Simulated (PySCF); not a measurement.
# Run report: NH$_{3}$, frequency calculation

The run: frequency calculation of NH$_{3}$. Method and program: RKS PBE0-D4/def2-TZVP, density fitting (PySCF 2.14.0).

The geometry comes from this level: PBE0-D4/def2-TZVP.

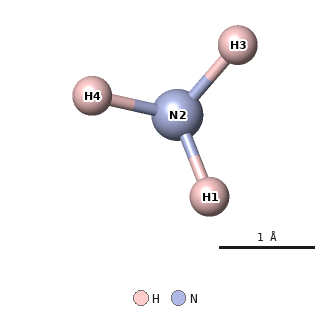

The input geometry (ball-and-stick view, seen on its broad side; atoms are numbered from 1 in the order of the input). Bond lengths as drawn: H–N 1.01 Å.

## Input
```python
import json, numpy as np
from pyscf import gto, scf, dft, mp, cc
EV, BOHR = 27.211386245988, 0.529177210903
mol = gto.M(atom="""
H 1.083454 0.948223 -0.806311
N 1.414034 0.936455 0.150774
H 1.544145 1.900417 0.431853
H 2.329058 0.502888 0.143587
""", basis="def2-tzvp", charge=0, spin=0, max_memory=7225, verbose=0)
def mean_field(mol, dm=None):
    mf = dft.RKS(mol, xc="pbe0").density_fit()
    mf.conv_tol = 1e-9; mf.grids.level = 4
    mf.kernel(dm0=dm)
    if not mf.converged: mf = mf.newton().run(mf.mo_coeff, mf.mo_occ)
    assert mf.converged
    return mf
def d4(mol):
    from pyscf.dispersion.dftd4 import DFTD4Dispersion
    real = gto.M(atom=[(mol.atom_pure_symbol(i), mol.atom_coord(i)) for i in range(4)], unit='B', charge=mol.charge, spin=None, basis='def2-svp', verbose=0)
    r = DFTD4Dispersion(real, xc="pbe0", atm=True).get_dispersion(grad=True); return r["energy"], r["gradient"]
def energy_and_gradient(mol, dm=None):
    mf = mean_field(mol, dm); e, g = d4(mol)
    return mf, (mf.e_tot + e) * EV, (mf.nuc_grad_method().kernel()[:4] + g) * EV / BOHR
out = {}
from pyscf.hessian import thermo
mf = mean_field(mol); n = mol.natm; h = mf.Hessian().kernel(); x0 = mol.atom_coords()
for i in range(n):
    for a in range(3):
        g = []
        for s in (1, -1):
            x = x0.copy(); x[i, a] += s * 0.005; g.append(d4(mol.set_geom_(x, unit='B', inplace=False))[1])
        h[i, :, a, :] += (g[0] - g[1]) / 0.01
for i in range(n): h[i, i] -= h[i].sum(0)  # translational sum rule: the analytic Hessian lacks the grid's response
w = thermo.harmonic_analysis(mol, h, imaginary_freq=False)['freq_wavenumber']; r = w[w > 0] * 1.239842e-4; T = [298.15, 498.15, 698.15, 898.15]
print("Vibrations: " + " ".join(f"{a:.2f}" for a in w) + f" cm⁻¹, zero-point energy {r.sum() / 2:.6f} eV")
A = [r.sum() / 2 + 8.617333e-5 * t * np.log(1 - np.exp(-r / 8.617333e-5 / t)).sum() for t in T]
out.update(energy=(mf.e_tot + d4(mol)[0]) * EV, converged=True, hessian=(h.transpose(0, 2, 1, 3).reshape(3 * n, -1) * EV / BOHR**2).round(5).tolist(), temperatures=T, free_energy=A)
out['s2'] = mf.spin_square()[0]; out['nelec'] = mol.nelec
print(f"Total energy {out['energy']:.6f} eV, <S^2> {out['s2']:.4f}")
json.dump(out, open("out.json", "w"), default=float)
```

Command:
```bash
OMP_NUM_THREADS=4 python run.py
```

## Log
```
Vibrations: 1031.48 1669.73 1669.95 3502.16 3630.79 3631.76 cm⁻¹, zero-point energy 0.938304 eV
Total energy -1537.809357 eV, <S^2> 0.0000
```

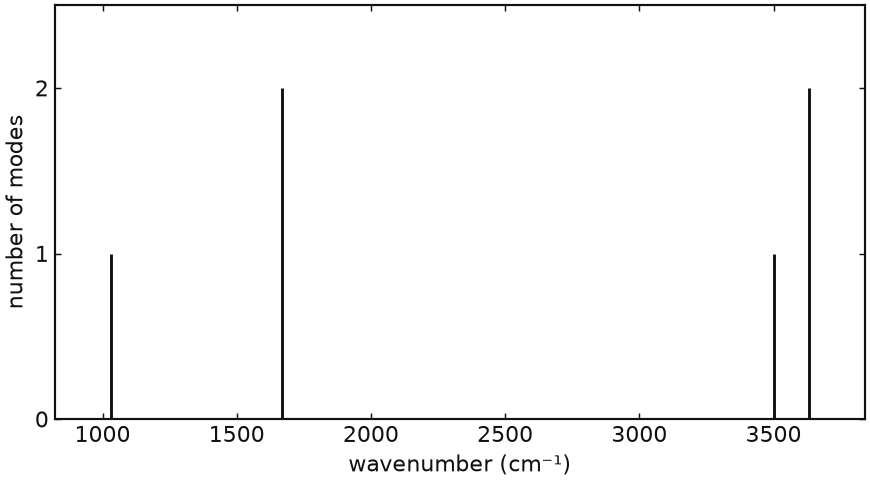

Harmonic vibrational wavenumbers from the force constants; neighbouring modes closer than 12 cm⁻¹ are counted in one stick. 6 modes from 1031 to 3632 cm⁻¹, none imaginary.

## Results in brief

| quantity | value |
| --- | --- |
| outcome | converged |
| total energy | −1537.8094 eV |
| hardware | 4 threads of AMD EPYC, 23 GiB of memory available, shared host |
| wall time | 5.4 s (CPU time 17 s) |
| peak memory | 0.72 GiB |
